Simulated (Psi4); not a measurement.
# PH (SMILES [PH]) at UCCSD/def2-TZVP (ints tolerance 1e-06, sweep point 3)

What is the vertical triplet–singlet gap of PH at UCCSD/def2-TZVP (ints tolerance 1e-06, sweep point 3)? 

Program for the calculation: Psi4 1.11.

4 further runs of the same task are left out: 4 set aside as unsound or not needed. Runs told in other sessions of the task aren't counted.

### Step 1. The structure to begin with

PH: 2 atoms, total charge 0, spin state triplet. As SMILES, `[PH]`. Geometry: relaxed at PBE0-D4/def2-TZVP.

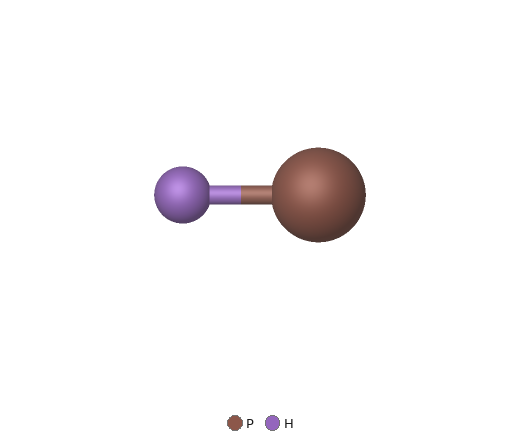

Viewed from a chosen angle; phosphorus brown, hydrogen purple.

### Step 2. A single-point energy at UCCSD/def2-TZVP (ints tolerance 1e-06, sweep point 3)

File calc.dat:

```
memory 1600 MB

molecule {
  0 3
  P      0.000000     0.000000    -0.014610
  H      0.000000     0.000000     1.413680
  symmetry c1
}

set globals {
  basis def2-TZVP
  reference uhf
  puream true
  scf_type direct
  num_frozen_docc 5
  ints_tolerance 1e-06
  maxiter 100
}

E, wfn = energy("ccsd", return_wfn=True)
```

The run is started by

```console
$ psi4 calc.dat calc.out -n 1
```

calc.out:

```text
Psi4 1.11 release

   => Loading Basis Set <=

    Name: DEF2-TZVP
    Role: ORBITAL
    Keyword: BASIS

         ---------------------------------------------------------
                                   SCF
                              UHF Reference
                        1 Threads,   1525 MiB Core
         ---------------------------------------------------------

  ==> Geometry <==

    Molecular point group: c1
    Full point group: C_inf_v

    Geometry (in Angstrom), charge = 0, multiplicity = 3:

       Center              X                  Y                   Z               Mass
    ------------   -----------------  -----------------  -----------------  -----------------
         P            0.000000000000     0.000000000000    -0.045009224023    30.973761998420
         H            0.000000000000     0.000000000000     1.383280775977     1.007825032230

  Running in c1 symmetry.

  Rotational constants: A = ************  B =      8.46612  C =      8.46612 [cm^-1]
  Rotational constants: A = ************  B = 253808.00841  C = 253808.00841 [MHz]
  Nuclear repulsion =    5.557455530774563

  Charge       = 0
  Multiplicity = 3
  Electrons    = 16
  Nalpha       = 9
  Nbeta        = 7

  ==> Algorithm <==

  SCF Algorithm Type is DIRECT.
  DIIS enabled.
  MOM disabled.
  Fractional occupation disabled.
  Guess Type is SAD.
  Energy threshold   = 1.00e-08
  Density threshold  = 1.00e-08
  Integral threshold = 1.00e-06

  ==> Primary Basis <==

  Basis Set: DEF2-TZVP
    Blend: DEF2-TZVP
    Number of shells: 17
    Number of basis functions: 43
    Number of Cartesian functions: 48
    Spherical Harmonics?: true
    Max angular momentum: 3

   => Loading Basis Set <=

    Name: (DEF2-TZVP AUX)
    Role: JKFIT
    Keyword: DF_BASIS_SCF

  Starting with a DF guess...

  ==> Integral Setup <==

  DFHelper Memory: AOs need 0.003 GiB; user supplied 1.118 GiB.
  SCF_SUBTYPE=INCORE selected. In-core MEM_DF algorithm will be used.
  Using in-core AOs.

  ==> MemDFJK: Density-Fitted J/K Matrices <==

    J tasked:                   Yes
    K tasked:                   Yes
    wK tasked:                   No
    Memory [MiB]:              1144
    Algorithm:                 Core
    Schwarz Cutoff:           1E-06
    Mask sparsity (%):       0.0000
    Fitting Condition:        1E-10

   => Auxiliary Basis Set <=

  Basis Set: (DEF2-TZVP AUX)
    Blend: DEF2-UNIVERSAL-JKFIT
    Number of shells: 44
    Number of basis functions: 146
    Number of Cartesian functions: 175
    Spherical Harmonics?: true
    Max angular momentum: 4

  Minimum eigenvalue in the overlap matrix is 2.1984087553E-02.
  Reciprocal condition number of the overlap matrix is 5.5613391274E-03.
    Using symmetric orthogonalization.

  ==> Pre-Iterations <==

  SCF Guess: Superposition of Atomic Densities via on-the-fly atomic UHF (no occupation information).

   -------------------------
    Irrep   Nso     Nmo
   -------------------------
     A         43      43
   -------------------------
    Total      43      43
   -------------------------

  ==> Iterations <==

                           Total Energy        Delta E     RMS |[F,P]|

   @DF-UHF iter SAD:  -340.66949505016339   -3.40669e+02   0.00000e+00
   @DF-UHF iter   1:  -341.27465801012568   -6.05163e-01   4.29248e-03 DIIS/ADIIS
   @DF-UHF iter   2:  -341.28914095122622   -1.44829e-02   1.20449e-03 DIIS/ADIIS
   @DF-UHF iter   3:  -341.29114590918454   -2.00496e-03   4.92021e-04 DIIS/ADIIS
   @DF-UHF iter   4:  -341.29192516062182   -7.79251e-04   1.30745e-04 DIIS/ADIIS
   @DF-UHF iter   5:  -341.29199177396157   -6.66133e-05   4.39110e-05 DIIS
   @DF-UHF iter   6:  -341.29200010798411   -8.33402e-06   2.60885e-05 DIIS
   @DF-UHF iter   7:  -341.29200441059271   -4.30261e-06   1.24202e-05 DIIS
   @DF-UHF iter   8:  -341.29200545314410   -1.04255e-06   3.15227e-06 DIIS
   @DF-UHF iter   9:  -341.29200550578037   -5.26363e-08   6.92276e-07 DIIS
   @DF-UHF iter  10:  -341.29200550818757   -2.40721e-09   9.94788e-08 DIIS
   @DF-UHF iter  11:  -341.29200550822321   -3.56408e-11   2.07770e-08 DIIS
   @DF-UHF iter  12:  -341.29200550822458   -1.36424e-12   5.13969e-09 DIIS

  DF guess converged.

  ==> DirectJK: Integral-Direct J/K Matrices <==

    J tasked:                  Yes
    K tasked:                  Yes
    wK tasked:                  No
    Integrals threads:           1
    Screening Type:           CSAM
    Screening Cutoff:        1E-06
    Incremental Fock:           No

   @UHF iter  13:  -341.29200845197954   -3.41292e+02   4.54362e-06 DIIS
   @UHF iter  14:  -341.29200847108075   -1.91012e-08   7.53212e-07 DIIS
   @UHF iter  15:  -341.29200847204504   -9.64292e-10   1.72916e-07 DIIS
   @UHF iter  16:  -341.29200847214719   -1.02148e-10   7.56653e-08 DIIS
   @UHF iter  17:  -341.29200847217339   -2.62048e-11   2.83966e-08 DIIS
   @UHF iter  18:  -341.29200847217794   -4.54747e-12   1.31683e-08 DIIS
   @UHF iter  19:  -341.29200847217925   -1.30740e-12   5.85492e-09 DIIS
  Energy and wave function converged.

  ==> Post-Iterations <==

   @Spin Contamination Metric:   2.826938128E-02
   @S^2 Expected:                2.000000000E+00
   @S^2 Observed:                2.028269381E+00
   @S   Expected:                1.000000000E+00
   @S   Observed:                1.000000000E+00

    Orbital Energies [Eh]
    ---------------------

    Alpha Occupied:

       1A    -79.967306     2A     -7.511423     3A     -5.413696
       4A     -5.413696     5A     -5.398095     6A     -0.849189
       7A     -0.474684     8A     -0.385569     9A     -0.385569

    Alpha Virtual:

      10A      0.144566    11A      0.277275    12A      0.338210
      13A      0.338210    14A      0.392067    15A      0.393167
      16A      0.393167    17A      0.407003    18A      0.407003
      19A      0.587125    20A      0.736326    21A      1.436289
      22A      1.436289    23A      1.453155    24A      1.470575
      25A      1.470575    26A      1.484065    27A      1.484065
      28A      1.545808    29A      1.545808    30A      1.558927
      31A      1.558927    32A      1.705746    33A      1.705746
      34A      1.718230    35A      1.845799    36A      2.253474
      37A      2.253474    38A      2.735569    39A      2.939374
      40A      7.817814    41A      7.817814    42A      7.906766
      43A     13.867023

    Beta Occupied:

       1A    -79.952064     2A     -7.495491     3A     -5.390680
       4A     -5.375630     5A     -5.375630     6A     -0.701217
       7A     -0.434653

    Beta Virtual:

       8A      0.046102     9A      0.046102    10A      0.167716
      11A      0.299642    12A      0.411777    13A      0.416439
      14A      0.416439    15A      0.475043    16A      0.475043
      17A      0.525413    18A      0.525413    19A      0.626920
      20A      0.761595    21A      1.467503    22A      1.467503
      23A      1.477603    24A      1.514867    25A      1.514867
      26A      1.529280    27A      1.529280    28A      1.614318
      29A      1.614318    30A      1.629024    31A      1.629024
      32A      1.730200    33A      1.770510    34A      1.770510
      35A      1.861001    36A      2.265683    37A      2.265683
      38A      2.738087    39A      2.940645    40A      7.852740
      41A      7.852740    42A      7.913361    43A     13.890246

    Final Occupation by Irrep:
              A
    DOCC [     7 ]
    SOCC [     2 ]
    NA   [     9 ]
    NB   [     7 ]

  @UHF Final Energy:  -341.29200847217925

   => Energetics <=

    Nuclear Repulsion Energy =              5.5574555307745630
    One-Electron Energy =                -483.1743362602110210
    Two-Electron Energy =                 136.3248722572571978
    Total Energy =                       -341.2920084721792477

  UHF NO Occupations:
  HONO-2 :    7  A 1.9865125
  HONO-1 :    8  A 1.0000000
  HONO-0 :    9  A 1.0000000
  LUNO+0 :   10  A 0.0134875
  LUNO+1 :   11  A 0.0007273
  LUNO+2 :   12  A 0.0000052
  LUNO+3 :   13  A 0.0000052

Computation Completed

Properties will be evaluated at   0.000000,   0.000000,   0.000000 [a0]

Properties computed using the SCF density matrix

 Multipole Moments:

 ------------------------------------------------------------------------------------
     Multipole            Electronic (a.u.)      Nuclear  (a.u.)        Total (a.u.)
 ------------------------------------------------------------------------------------

 L = 1.  Multiply by 2.5417464519 to convert [e a0] to [Debye]
 Dipole X            :         -0.0000000            0.0000000           -0.0000000
 Dipole Y            :         -0.0000000            0.0000000           -0.0000000
 Dipole Z            :         -1.1303063            1.3381952            0.2078889
 Magnitude           :                                                    0.2078889

 ------------------------------------------------------------------------------------

	total time  =          1 seconds =       0.02 minutes
 MINTS: Wrapper to libmints.

   Calculation information:
      Number of threads:                 1
      Number of atoms:                   2
      Number of AO shells:              17
      Number of SO shells:              17
      Number of primitives:             33
      Number of atomic orbitals:        48
      Number of basis functions:        43

      Number of irreps:                  1
      Integral cutoff                 1.00e-06
      Number of functions per irrep: [  43 ]

 OEINTS: Overlap, kinetic, potential, dipole, and quadrupole integrals
         stored in file 35.

      Computing two-electron integrals...done
      Computed 72054 non-zero two-electron integrals.
        Stored in file 33.

	Wfn Parameters:
	--------------------
	Wavefunction         = CCSD
	Number of irreps     = 1
	Number of MOs        = 43
	Number of active MOs = 38
	AO-Basis             = NONE
	Semicanonical        = false
	Reference            = UHF
	Print Level          = 1

	IRREP	# MOs	# FZDC	# DOCC	# SOCC	# VIRT	# FZVR
	-----	-----	------	------	------	------	------
	 A	   43	    5	    2	    2	    34	    0
	Transforming integrals...
	IWL integrals will be deleted.
	(OO|OO)...
	Presorting SO-basis two-electron integrals.
	Sorting File: SO Ints (nn|nn) nbuckets = 1
	Constructing frozen core operators
	Starting AA/AB first half-transformation.
	Sorting AA/AB half-transformed integrals.
	Starting BB first half-transformation.
	Sorting BB half-transformed integrals.
	First half integral transformation complete.
	Starting AA second half-transformation.
	Starting AB second half-transformation.
	Starting BB second half-transformation.
	Two-electron integral transformation complete.
	(OO|OV)...
	Starting AA second half-transformation.
	Starting AB second half-transformation.
	Starting BB second half-transformation.
	Two-electron integral transformation complete.
	(OO|VV)...
	Starting AA second half-transformation.
	Starting AB second half-transformation.
	Starting BB second half-transformation.
	Two-electron integral transformation complete.
	(OV|OO)...
	Starting AA/AB first half-transformation.
	Sorting AA/AB half-transformed integrals.
	Starting BB first half-transformation.
	Sorting BB half-transformed integrals.
	First half integral transformation complete.
	Starting AA second half-transformation.
	Starting AB second half-transformation.
	Starting BB second half-transformation.
	Two-electron integral transformation complete.
	(OV|OV)...
	Starting AA second half-transformation.
	Starting AB second half-transformation.
	Starting BB second half-transformation.
	Two-electron integral transformation complete.
	(OV|VV)...
	Starting AA second half-transformation.
	Starting AB second half-transformation.
	Starting BB second half-transformation.
	Two-electron integral transformation complete.
	(VV|OO)...
	Starting AA/AB first half-transformation.
	Sorting AA/AB half-transformed integrals.
	Starting BB first half-transformation.
	Sorting BB half-transformed integrals.
	First half integral transformation complete.
	Starting AA second half-transformation.
	Starting AB second half-transformation.
	Starting BB second half-transformation.
	Two-electron integral transformation complete.
	(VV|OV)...
	Starting AA second half-transformation.
	Starting AB second half-transformation.
	Starting BB second half-transformation.
	Two-electron integral transformation complete.
	(VV|VV)...
	Starting AA second half-transformation.
	Starting AB second half-transformation.
	Starting BB second half-transformation.
	Two-electron integral transformation complete.
	Frozen core energy     =   -338.05951329927098

	Size of irrep 0 of <AB|CD> integrals:      0.315 (MW) /      2.518 (MB)
	Total:                                     0.315 (MW) /      2.518 (MB)

	Size of irrep 0 of <ab|cd> integrals:      0.397 (MW) /      3.175 (MB)
	Total:                                     0.397 (MW) /      3.175 (MB)

	Size of irrep 0 of <Ab|Cd> integrals:      1.498 (MW) /     11.985 (MB)
	Total:                                     1.498 (MW) /     11.985 (MB)

	Size of irrep 0 of <IA|BC> integrals:      0.157 (MW) /      1.258 (MB)
	Total:                                     0.157 (MW) /      1.258 (MB)

	Size of irrep 0 of <ia|bc> integrals:      0.093 (MW) /      0.746 (MB)
	Total:                                     0.093 (MW) /      0.746 (MB)

	Size of irrep 0 of <Ia|Bc> integrals:      0.176 (MW) /      1.410 (MB)
	Total:                                     0.176 (MW) /      1.410 (MB)

	Size of irrep 0 of <iA|bC> integrals:      0.083 (MW) /      0.666 (MB)
	Total:                                     0.083 (MW) /      0.666 (MB)

	Size of irrep 0 of tIjAb amplitudes:       0.010 (MW) /      0.078 (MB)
	Total:                                     0.010 (MW) /      0.078 (MB)

	Nuclear Rep. energy          =      5.55745553077456
	SCF energy                   =   -341.29200847217925
	One-electron energy          =    -14.34902116726946
	Two-electron (AA) energy     =      1.99514003310060
	Two-electron (BB) energy     =      0.29895098182076
	Two-electron (AB) energy     =      3.26497952622638
	Two-electron energy          =      5.55907054114774
	Reference energy             =   -341.29200839461811

	total time  =          0 seconds =       0.00 minutes
            **************************
            *                        *
            *        CCENERGY        *
            *                        *
            **************************

    Nuclear Rep. energy (wfn)     =    5.557455530774563
    SCF energy          (wfn)     = -341.292008472179248
    Reference energy    (file100) = -341.292008394618108

    Input parameters:
    -----------------
    Wave function   =     CCSD
    Reference wfn   =     UHF
    Brueckner       =     No
    Memory (Mbytes) =     1600.0
    Maxiter         =    100
    R_Convergence   =     1.0e-07
    E_Convergence   =     1.0e-06
    Restart         =     Yes
    DIIS            =     Yes
    AO Basis        =     NONE
    ABCD            =     NEW
    Cache Level     =     2
    Cache Type      =     LRU
    Print Level     =     1
    Num. of threads =     1
    # Amps to Print =     10
    Print MP2 Amps? =     No
    Analyze T2 Amps =     No
    Print Pair Ener =     No
    Local CC        =     No
    SCS-MP2         =     False
    SCSN-MP2        =     False
    SCS-CCSD        =     False

MP2 correlation energy -0.1012381793859835
                Solving CC Amplitude Equations
                ------------------------------
  Iter             Energy              RMS        T1Diag      D1Diag    New D1Diag    D2Diag
  ----     ---------------------    ---------   ----------  ----------  ----------   --------
     0        -0.101238179385983    0.000e+00    0.000000    0.000000    0.000000    0.000000
     1        -0.118888707326341    5.507e-02    0.011555    0.000000    0.000000    0.000000
     2        -0.125715919142468    2.241e-02    0.020371    0.000000    0.000000    0.000000
     3        -0.126194430121274    6.787e-03    0.024297    0.000000    0.000000    0.000000
     4        -0.126211739389465    1.758e-03    0.025062    0.000000    0.000000    0.000000
     5        -0.126199423345604    6.991e-04    0.025319    0.000000    0.000000    0.000000
     6        -0.126201986016875    2.427e-04    0.025360    0.000000    0.000000    0.000000
     7        -0.126204980464570    7.279e-05    0.025377    0.000000    0.000000    0.000000
     8        -0.126203765938710    2.709e-05    0.025377    0.000000    0.000000    0.000000
     9        -0.126203863380873    9.118e-06    0.025377    0.000000    0.000000    0.000000
    10        -0.126203905115429    2.864e-06    0.025377    0.000000    0.000000    0.000000
    11        -0.126203916284527    7.750e-07    0.025377    0.000000    0.000000    0.000000
    12        -0.126203887837845    2.440e-07    0.025377    0.000000    0.000000    0.000000
    13        -0.126203888030344    5.676e-08    0.025377    0.000000    0.000000    0.000000

    Iterations converged.

    Largest TIA Amplitudes:
              1   0        -0.0225671149
              1   4         0.0182129031
              1  10         0.0115368796
              1   1         0.0099263293
              0   1         0.0085939526
              0   4         0.0073349785
              2   8        -0.0046086884
              3   7        -0.0046086884
              1   9        -0.0045763282
              0   0        -0.0042376708

    Largest Tia Amplitudes:
              0   2         0.0286782550
              1   2         0.0235294107
              0   4        -0.0174313470
              0   3         0.0149733355
              1   3         0.0145461586
              0  11         0.0117293884
              1   4        -0.0109003495
              1  11         0.0066988485
              0  12        -0.0054799307
              1  12        -0.0044881837

    Largest TIJAB Amplitudes:
      3   2   6   5         0.0482482589
      3   2   8   7         0.0281961575
      2   1   8   0         0.0275743139
      3   1   7   0         0.0275743139
      3   2   3   2         0.0224293526
      2   1   8   1        -0.0215519628
      3   1   7   1        -0.0215519628
      2   1   8   4        -0.0209212745
      3   1   7   4        -0.0209212745
      2   1   7   5         0.0158901920

    Largest Tijab Amplitudes:
      1   0   7   1        -0.0139708539
      1   0   8   0        -0.0139708539
      1   0   7   6        -0.0084687113
      1   0   8   5        -0.0084687113
      1   0   3   2        -0.0084026507
      1   0  11   3         0.0074310270
      1   0  11   4         0.0059894399
      1   0  12   2         0.0058022264
      1   0  12  11         0.0057714709
      1   0   4   2        -0.0043591141

    Largest TIjAb Amplitudes:
      1   1   0   2        -0.0490196572
      1   1   4   4        -0.0428702126
      2   0   5   1        -0.0355319431
      3   0   5   0        -0.0355319431
      2   0   6   0        -0.0355319431
      3   0   6   1         0.0355319431
      1   1   0   4         0.0348980074
      2   1   5   1        -0.0300774135
      3   1   5   0        -0.0300774135
      2   1   6   0        -0.0300774135

    SCF energy       (wfn)                    = -341.292008472179248
    Reference energy (file100)                = -341.292008394618108

    Opposite-spin MP2 correlation energy      =   -0.079794080086100
    Same-spin MP2 correlation energy          =   -0.021444099299884
    Singles MP2 correlation energy            =   -0.000000000000000
    MP2 correlation energy                    =   -0.101238179385983
      * MP2 total energy                      = -341.393246574004081

    Opposite-spin CCSD correlation energy     =   -0.102616934958199
    Same-spin CCSD correlation energy         =   -0.023586953072145
    Singles CCSD correlation energy           =   -0.000000000000000
    CCSD correlation energy                   =   -0.126203888030344
      * CCSD total energy                     = -341.418212282648426

    Psi4 run time: 0:00:01.66
```

It took 2.6 s on 1 thread of Intel Xeon 6975P-C (Granite Rapids), shared host; peak memory 0.22 GiB.

(Part 1 of 2 ends here.)
